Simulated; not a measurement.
# The crystal structure of CaTiO₃

CaTiO₃, cubic, space group Pm3̄m (No. 221), with a = 3.804 Å. The picture shows the structure after relaxing cell and atoms with LDA.

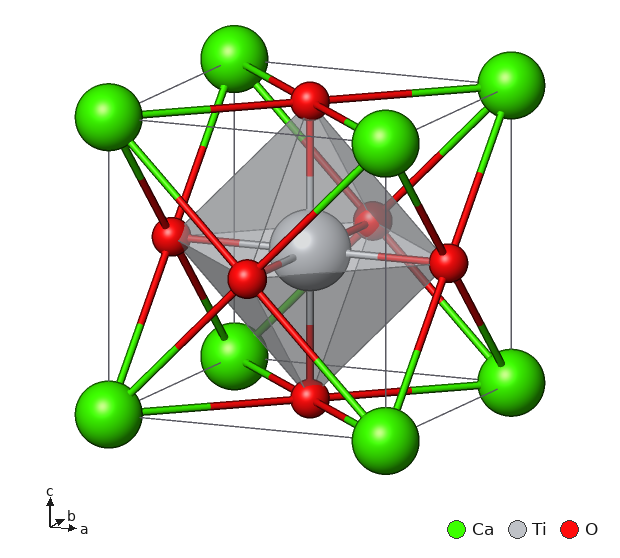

The Ti atoms sit inside the shaded polyhedra. The frame is the conventional cell.

Each Ca has twelve O neighbours, 2.69 Å away, at the corners of a regular cuboctahedron. Around each Ti lie six O, at the corners of a regular octahedron, 1.90 Å away. The CaO₁₂ cuboctahedra share faces and corners with one another. The TiO₆ octahedra share corners with one another. Each O is bound to four Ca and two Ti. Taken together, the bonds run through the whole crystal in three dimensions.

The conventional cell holds 1 formula unit in 55.1 Å³, which makes a density of 4.10 g/cm³.

Run time: 2.5 s on 4 threads of AMD EPYC 9R45 (Zen 5), shared host (cell relaxation, LDA, CaTiO3, 5 atoms, k-mesh 8×8×8, cutoff 420 eV).
